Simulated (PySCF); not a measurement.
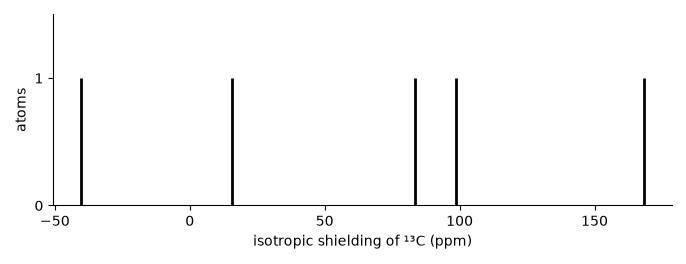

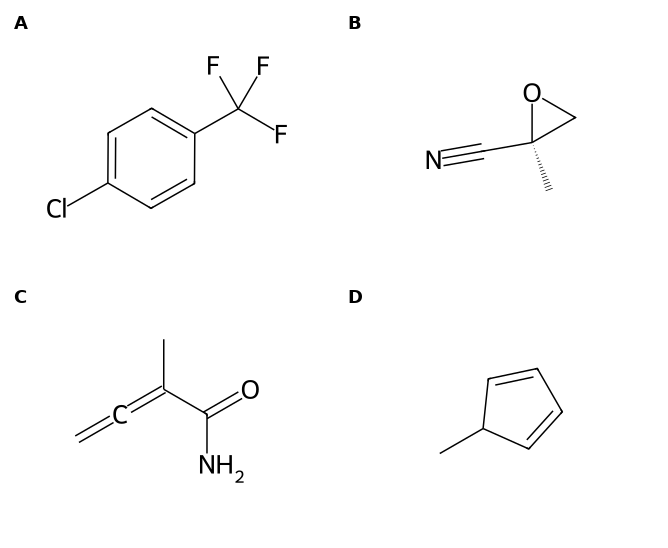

The sticks are computed shieldings of one of the molecules, for one fixed geometry (PBE0-D3(BJ)/def2-SVP) with near-equal lines merged to their mean. Low shielding means a high chemical shift. Method: GIAO PBE0/pcSseg-1 NMR shielding, non-relativistic, IEF-PCM acetonitrile (PySCF 2.14.0).

**Match the spectrum to a structure.**

C, `C=C=C(C)C(N)=O`. Its 5 C atoms give lines at −40.2, 15.7, 83.6, 98.8, 168.2 ppm.

Run times: 4 timed runs behind this (PBE0/pcSseg-1 NMR shielding; inputs of 11 to 15 atoms) took 7.9 to 33 s of wall time each, on one thread of various AMD EPYC and Intel Xeon processors. The hosts were shared with other jobs.
